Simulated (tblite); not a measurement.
# Geometry relaxation, with input and output: C$_{5}$H$_{9}$ClO$_{2}$Si (part 1 of 4)

- system: C$_{5}$H$_{9}$ClO$_{2}$Si, SMILES COCOC1=C([SiH2]Cl)C1
- method: GFN2-xTB geometry optimisation, gas phase (tblite 0.8.0)

It belongs to a series of runs on one base structure; here: H on C replaced by OCH3.

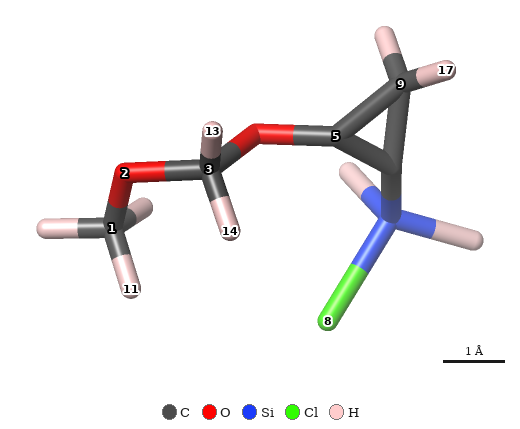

*The starting structure (stick view, seen at a tilt; atoms are numbered from 1 in the order of the input).*

Bond lengths as drawn: Cl–Si 2.04 Å, C–C 1.33 to 1.45 Å, C–H 1.07 to 1.10 Å, C–O 1.38 to 1.45 Å, C–Si 1.76 Å and H–Si 1.48 to 1.49 Å.

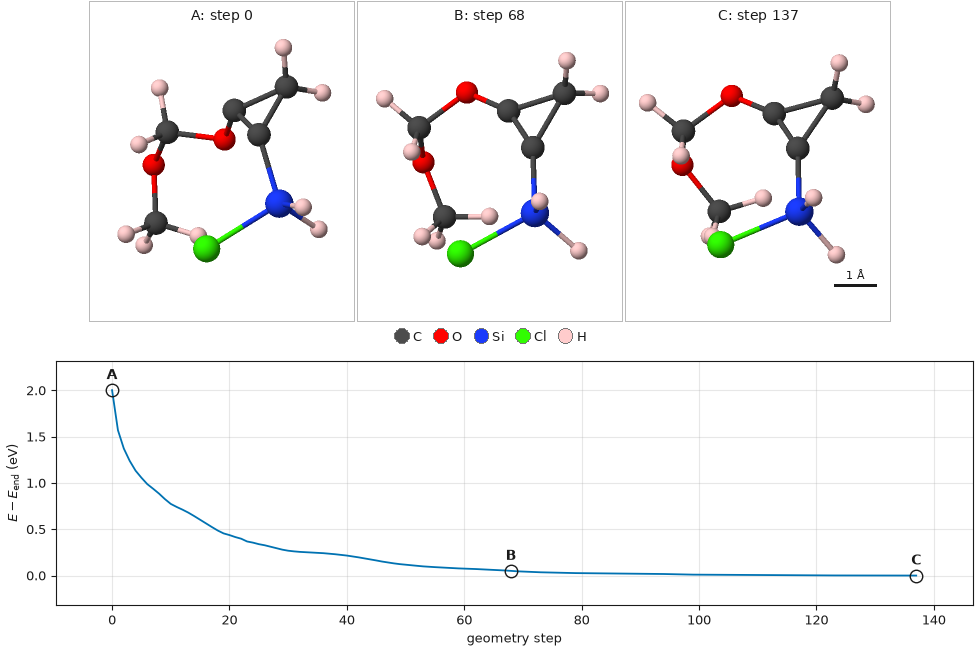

*Frames of the relaxation (ball-and-stick view, seen at a tilt) above the curves, on which the letters mark them (steps are counted from 0).*

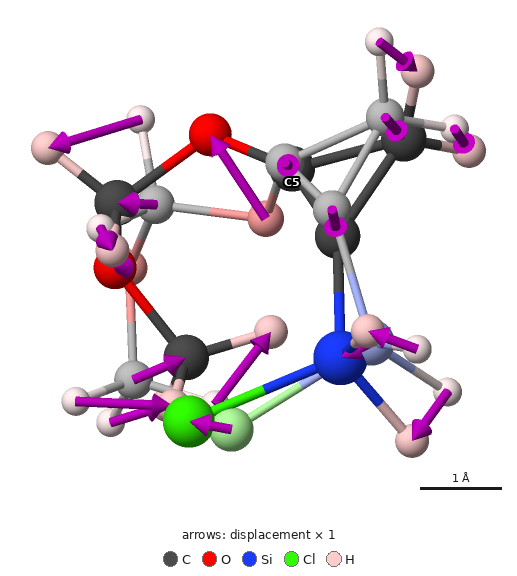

*Start (faint) and end (solid) with the displacements as pink arrows, at true length (ball-and-stick view, seen at a tilt). The two geometries are laid on each other by the best rigid fit.*

The energy falls by 2.003 eV in 137 geometry steps. The largest force component goes from 3.2 to 0.008 eV/Å. H13 moves most after the best rigid fit: 1.30 Å. By element the largest moves are H 1.30 Å, O 1.24 Å, C 0.72 Å, Cl 0.54 Å, Si 0.43 Å. Among the contacts that change: C6–C9 1.428 → 1.531 Å, C6–Si7 1.763 → 1.841 Å, O2–C3 1.448 → 1.378 Å, O4–C5 1.375 → 1.317 Å. Among the angles that change: O4–C5–C6 121.3° → 152.5°, C5–C6–Si7 135.6° → 153.9°, O4–C5–C9 128.7° → 141.2°. (Atoms are counted from 1 in the order of the input.)

The input and output of the run follow.

**Input**
```
{"job": {"kind": "relax", "xc": "GFN2-xTB", "basis": "xTB"}, "charge": 0, "multiplicity": 1}
C     -2.264300     0.818200    -1.457400
O     -2.649500    -0.193300    -0.547700
C     -1.508800    -0.979900    -0.128900
O     -0.619400    -0.200700     0.659000
C      0.483000    -0.967400     0.955800
C      1.713100    -0.517400     0.741600
Si     2.420600     0.887700    -0.054000
Cl     1.784600     0.765000    -1.987700
C      1.381800    -0.861400     2.087700
H     -3.181400     1.356700    -1.751700
H     -1.818400     0.385000    -2.352400
H     -1.591300     1.531700    -0.988100
H     -1.911300    -1.809900     0.472800
H     -1.013100    -1.383100    -1.024600
H      1.951700     2.190400     0.505500
H      3.901600     0.844700    -0.057300
H      1.759000    -1.784900     2.484400
H      1.153400    -0.075100     2.791300
```

The first line tells a small driver script what to run in tblite; the rest is the geometry in Å.

Run as:
```bash
OMP_NUM_THREADS=1 python <driver script> task.json out
```

**What the program printed**
```
step      E/eV     max force
  0    -805.30080    3.567
  1    -805.73348    2.374
  2    -805.93119    1.745
  3    -806.06425    1.229
  4    -806.17028    0.738
  5    -806.24658    0.685
  6    -806.31597    0.644
  7    -806.36603    0.616
  8    -806.41841    0.600
  9    -806.47762    0.618
 10    -806.52958    0.540
 11    -806.56227    0.457
 12    -806.59180    0.433
 13    -806.62417    0.483
 14    -806.66144    0.591
 15    -806.70125    0.618
 16    -806.74000    0.479
 17    -806.77928    0.669
 18    -806.81709    0.613
 19    -806.84837    0.469
 20    -806.86632    0.637
 21    -806.88796    0.485
 22    -806.90563    0.398
 23    -806.93546    0.347
 24    -806.94793    0.287
 25    -806.96455    0.245
 26    -806.97637    0.259
 27    -806.99234    0.306
 28    -807.00893    0.346
 29    -807.02377    0.345
 30    -807.03528    0.344
 31    -807.04245    0.226
 32    -807.04798    0.138
 33    -807.05120    0.122
 34    -807.05403    0.171
 35    -807.05748    0.171
 36    -807.06194    0.149
 37    -807.06736    0.168
 38    -807.07332    0.167
 39    -807.07992    0.212
 40    -807.08771    0.251
 41    -807.09687    0.243
 42    -807.10714    0.278
 43    -807.11796    0.282
 44    -807.12895    0.245
 45    -807.14045    0.256
 46    -807.15236    0.293
 47    -807.16219    0.245
 48    -807.17204    0.404
 49    -807.18016    0.208
 50    -807.18658    0.159
 51    -807.19334    0.156
 52    -807.19864    0.155
 53    -807.20454    0.182
 54    -807.20907    0.171
 55    -807.21274    0.165
 56    -807.21611    0.154
 57    -807.21988    0.151
 58    -807.22359    0.123
 59    -807.22634    0.149
 60    -807.22838    0.161
 61    -807.23060    0.147
 62    -807.23342    0.116
 63    -807.23644    0.127
 64    -807.23905    0.147
 65    -807.24180    0.184
 66    -807.24497    0.211
 67    -807.24910    0.163
 68    -807.25380    0.160
 69    -807.25774    0.135
 70    -807.26054    0.128
 71    -807.26315    0.111
 72    -807.26608    0.139
 73    -807.26842    0.112
 74    -807.26998    0.102
 75    -807.27108    0.089
 76    -807.27241    0.112
 77    -807.27450    0.113
 78    -807.27622    0.084
 79    -807.27717    0.086
 80    -807.27779    0.066
 81    -807.27840    0.066
 82    -807.27903    0.066
 83    -807.27966    0.067
 84    -807.28032    0.073
 85    -807.28111    0.075
 86    -807.28202    0.061
 87    -807.28283    0.057
 88    -807.28340    0.048
 89    -807.28385    0.047
 90    -807.28432    0.055
 91    -807.28485    0.061
 92    -807.28543    0.066
 93    -807.28607    0.062
 94    -807.28697    0.092
 95    -807.28846    0.120
 96    -807.29051    0.114
 97    -807.29233    0.080
 98    -807.29330    0.059
 99    -807.29374    0.048
100    -807.29415    0.043
101    -807.29463    0.056
102    -807.29516    0.058
103    -807.29567    0.048
104    -807.29615    0.045
105    -807.29676    0.054
106    -807.29750    0.075
107    -807.29807    0.074
108    -807.29843    0.036
109    -807.29868    0.035
110    -807.29892    0.034
111    -807.29918    0.036
112    -807.29942    0.031
113    -807.29963    0.045
114    -807.29987    0.047
115    -807.30022    0.045
116    -807.30055    0.035
117    -807.30082    0.047
118    -807.30103    0.046
119    -807.30124    0.041
120    -807.30149    0.039
121    -807.30184    0.048
122    -807.30225    0.052
123    -807.30256    0.034
124    -807.30272    0.023
125    -807.30282    0.024
126    -807.30292    0.023
127    -807.30305    0.031
128    -807.30316    0.019
129    -807.30325    0.031
130    -807.30331    0.018
131    -807.30340    0.019
132    -807.30349    0.022
133    -807.30359    0.021
134    -807.30366    0.015
135    -807.30370    0.012
136    -807.30372    0.011
137    -807.30374    0.009
```

**Trajectory as extended XYZ (Å, eV, eV/Å), 45 of the 138 frames kept, from step=0 to step=137**
```
18
Properties=species:S:1:pos:R:3:forces:R:3 step=0 energy=-805.30080
C    -2.2643    0.8182   -1.4574   -0.7040   0.2580  -0.0610
O    -2.6495   -0.1933   -0.5477    1.5970  -0.8860   0.5230
C    -1.5088   -0.9799   -0.1289   -1.9830   0.9810  -0.2300
O    -0.6194   -0.2007    0.6590   -1.0880  -1.7960  -0.7270
C     0.4830   -0.9674    0.9558   -1.1440   2.0750  -0.7200
C     1.7131   -0.5174    0.7416    0.9590  -0.8790  -1.3580
Si    2.4206    0.8877   -0.0540    1.5290   2.3450  -1.8430
Cl    1.7846    0.7650   -1.9877    0.1160   0.1000   0.2270
C     1.3818   -0.8614    2.0877   -0.3560  -1.5300   3.2020
H    -3.1814    1.3567   -1.7517    0.2520  -0.3040   0.1940
H    -1.8184    0.3850   -2.3524    0.1910  -0.0170  -0.0750
H    -1.5913    1.5317   -0.9881    0.2210   0.0230   0.0050
H    -1.9113   -1.8099    0.4728   -0.0900   0.1140  -0.0950
H    -1.0131   -1.3831   -1.0246    0.1960   0.1140   0.0110
H     1.9517    2.1904    0.5055    0.1130  -0.4640  -0.1340
H     3.9016    0.8447   -0.0573   -0.3130   0.0060   0.0420
H     1.7590   -1.7849    2.4844    0.0940  -0.2390   0.5410
H     1.1534   -0.0751    2.7913    0.4110   0.0960   0.4990
18
Properties=species:S:1:pos:R:3:forces:R:3 step=3 energy=-806.06425
C    -2.2722    0.8197   -1.4556    0.1270  -0.0180   0.0040
O    -2.6159   -0.2066   -0.5337   -0.7620   0.3590  -0.2090
C    -1.5764   -0.9813   -0.1565    0.3240  -0.7210  -0.1550
O    -0.6826   -0.2673    0.6387   -0.1230   0.2330   0.5330
C     0.4852   -0.8412    0.9512    0.6780   1.0220  -0.0800
C     1.7590   -0.5434    0.7040   -0.0790   0.3490   0.3350
Si    2.4734    0.9605   -0.1252   -0.1700  -0.5790   0.2250
Cl    1.7891    0.7740   -1.9879   -0.0410   0.1480  -0.4160
C     1.3386   -0.9091    2.1492    0.1250   0.0530  -0.2840
H    -3.1827    1.3426   -1.7406   -0.0760  -0.1450   0.1340
H    -1.8108    0.3876   -2.3511    0.0510   0.0210   0.0360
H    -1.5836    1.5298   -0.9920    0.0650   0.0000  -0.0450
H    -1.9291   -1.8078    0.4639   -0.5750  -0.3500  -0.1620
H    -1.0094   -1.3762   -1.0199   -0.0430  -0.1480  -0.2530
H     1.9569    2.1739    0.4988    0.0330   0.0880  -0.0680
H     3.9040    0.8477   -0.0570    0.4880   0.0990  -0.0690
H     1.7680   -1.8253    2.5307   -0.3970   0.0330   0.2030
H     1.1799   -0.0713    2.8313    0.3750  -0.4430   0.2700
18
Properties=species:S:1:pos:R:3:forces:R:3 step=6 energy=-806.31597
C    -2.2673    0.8184   -1.4533   -0.0810  -0.0460   0.0230
O    -2.6454   -0.2034   -0.5441    0.4380  -0.3890  -0.0580
C    -1.5967   -1.0266   -0.1766   -0.0630   0.2820   0.1840
O    -0.7327   -0.2899    0.6820   -0.1690  -0.0930   0.1240
C     0.5107   -0.6787    0.9517   -0.2680  -0.3180   0.2430
C     1.7985   -0.5105    0.7228   -0.3380   0.1040   0.2720
Si    2.4990    0.9463   -0.1432    0.3880   0.2220  -0.1270
Cl    1.7897    0.7971   -2.0304    0.1130   0.1010   0.0650
C     1.3388   -0.9150    2.1495    0.3550   0.2720   0.0530
H    -3.1917    1.3226   -1.7223    0.0100   0.0490  -0.0190
H    -1.8014    0.3904   -2.3471   -0.0080  -0.0110  -0.0080
H    -1.5722    1.5287   -0.9976   -0.0230  -0.0340   0.0460
H    -2.0040   -1.8479    0.4331   -0.1630  -0.0820  -0.3700
H    -1.0137   -1.3909   -1.0472   -0.1620  -0.0420   0.0940
H     1.9671    2.1708    0.4824    0.1610  -0.0710  -0.2200
H     3.9527    0.8627   -0.0675    0.0360   0.1090  -0.1470
H     1.7198   -1.8465    2.5702   -0.5170   0.0630  -0.3790
H     1.2402   -0.1214    2.8861    0.2910  -0.1180   0.2260
18
Properties=species:S:1:pos:R:3:forces:R:3 step=9 energy=-806.47762
C    -2.2684    0.8093   -1.4500    0.0880  -0.0450  -0.0500
O    -2.6330   -0.2391   -0.5667   -0.3430   0.3200  -0.0600
C    -1.6056   -1.0406   -0.1684    0.0820  -0.2780  -0.1030
O    -0.7878   -0.3174    0.7458    0.0010  -0.3720   0.1130
C     0.4923   -0.6049    0.9944   -0.2560  -0.2020   0.2910
C     1.7801   -0.4456    0.7615   -0.1850   0.3090  -0.5020
Si    2.5598    0.9457   -0.1648   -0.0600   0.0580  -0.1560
Cl    1.8098    0.8305   -2.0536    0.2090   0.0200   0.2320
C     1.3804   -0.8774    2.1570   -0.4450  -0.1470   0.3590
H    -3.1968    1.3133   -1.7100    0.0590  -0.0010  -0.0080
H    -1.7963    0.3921   -2.3462   -0.0250   0.0350  -0.0710
H    -1.5699    1.5203   -0.9939   -0.1040  -0.1030   0.0870
H    -2.0851   -1.8921    0.3544    0.2340   0.1280  -0.0670
H    -1.0361   -1.4094   -1.0513    0.2120   0.0850   0.3290
H     2.0018    2.1636    0.4353    0.1880   0.0930  -0.1410
H     4.0067    0.8909   -0.1004    0.1450   0.0070  -0.1360
H     1.6051   -1.8618    2.5383    0.0260  -0.3040  -0.3410
H     1.3341   -0.1710    2.9669    0.1770   0.3980   0.2250
18
Properties=species:S:1:pos:R:3:forces:R:3 step=12 energy=-806.59180
C    -2.2652    0.8010   -1.4547   -0.0220   0.0420  -0.0300
O    -2.6432   -0.2444   -0.5828    0.0110  -0.0290   0.0510
C    -1.6156   -1.0586   -0.1699   -0.1100   0.0710  -0.0600
O    -0.8351   -0.3790    0.8052   -0.2610  -0.1670   0.3030
C     0.4572   -0.5815    1.0541   -0.1560   0.2280  -0.0820
C     1.7252   -0.3804    0.7584   -0.1620  -0.0500   0.2910
Si    2.5997    0.9527   -0.1895   -0.0930  -0.1750   0.2720
Cl    1.8477    0.8545   -2.0496    0.0740  -0.0390  -0.2100
C     1.3665   -0.8603    2.1905   -0.1010   0.0140  -0.1730
H    -3.1920    1.3096   -1.7058    0.0150   0.0510  -0.0760
H    -1.7951    0.3966   -2.3561    0.0130   0.0200  -0.0650
H    -1.5781    1.5040   -0.9790    0.0350  -0.0120   0.0710
H    -2.1138   -1.9144    0.2972    0.0460  -0.1640   0.1840
H    -1.0192   -1.4130   -1.0224    0.3650   0.0910  -0.0260
H     2.0498    2.1752    0.3865    0.1650   0.2650  -0.0200
H     4.0548    0.9097   -0.1405   -0.0360  -0.0880  -0.0890
H     1.5314   -1.8958    2.4713    0.2700   0.0790  -0.0680
H     1.4162   -0.1696    3.0355   -0.0540  -0.1350  -0.2740
18
Properties=species:S:1:pos:R:3:forces:R:3 step=16 energy=-806.74000
C    -2.2623    0.7997   -1.4655    0.0340  -0.0460   0.0920
O    -2.6521   -0.2566   -0.6015    0.2250  -0.2770  -0.1980
C    -1.6382   -1.0798   -0.1753    0.1960  -0.0370   0.3180
O    -0.9609   -0.5114    0.9621   -0.0380  -0.0250   0.0400
C     0.3507   -0.5101    1.1167   -0.0230   0.0410   0.1850
C     1.6123   -0.3051    0.7946   -0.0880   0.1770  -0.3830
Si    2.6100    0.9317   -0.1576   -0.0560   0.3180  -0.2240
Cl    1.9247    0.8653   -2.0805    0.0760  -0.0910   0.1360
C     1.3190   -0.8545    2.1926    0.2530  -0.0210  -0.1920
H    -3.1798    1.3240   -1.7253    0.0300   0.0030   0.0240
H    -1.7927    0.4108   -2.3792    0.0260   0.0500   0.1540
H    -1.5812    1.4787   -0.9450    0.0510   0.0370  -0.1270
H    -2.1169   -1.9700    0.2655   -0.0830  -0.0170  -0.3920
H    -0.9061   -1.3709   -0.9662   -0.2810   0.2820   0.2660
H     2.1655    2.2591    0.3198    0.1760  -0.1230  -0.0230
H     4.0839    0.8949   -0.2113   -0.3630  -0.2430   0.1060
H     1.5340   -1.9055    2.3671    0.1240   0.1400   0.1660
H     1.4811   -0.1941    3.0374   -0.2590  -0.1690   0.0510
18
Properties=species:S:1:pos:R:3:forces:R:3 step=19 energy=-806.84837
C    -2.2559    0.7937   -1.4597    0.1220  -0.0510  -0.0060
O    -2.6293   -0.3010   -0.6360   -0.3680   0.2710   0.1060
C    -1.6262   -1.0887   -0.1337   -0.1100  -0.0430  -0.0710
O    -1.0348   -0.5839    1.0668    0.3300   0.0440  -0.1120
C     0.2843   -0.4763    1.1698    0.0390  -0.1160   0.0510
C     1.5221   -0.2394    0.7723   -0.1410   0.2190  -0.1580
Si    2.5947    0.9544   -0.1596   -0.2660  -0.0010  -0.2670
Cl    1.9780    0.8539   -2.0874   -0.0830  -0.0430  -0.1170
C     1.3305   -0.8467    2.1581   -0.0820   0.0940   0.0280
H    -3.1661    1.3329   -1.7338    0.0640  -0.1870   0.2030
H    -1.7849    0.4260   -2.3743    0.1560   0.0080  -0.0570
H    -1.5740    1.4710   -0.9408    0.0280   0.0180   0.0060
H    -2.1243   -2.0104    0.1989    0.0020  -0.0770  -0.1980
H    -0.8645   -1.3044   -0.8987    0.1930   0.0260   0.1200
H     2.2586    2.3031    0.2833   -0.0120   0.1430   0.1080
H     4.0438    0.8420   -0.2340    0.0250  -0.2910   0.2020
H     1.5689   -1.8863    2.3251    0.1440  -0.1520  -0.0480
H     1.4705   -0.2337    3.0321   -0.0420   0.1370   0.2100
```

Timing: the GFN2-xTB geometry optimisation behind this (18 atoms in its input) took 1.2 s of wall time on one thread of Arm Neoverse V2, with a peak memory of 0.18 GiB. The host was shared with other jobs.
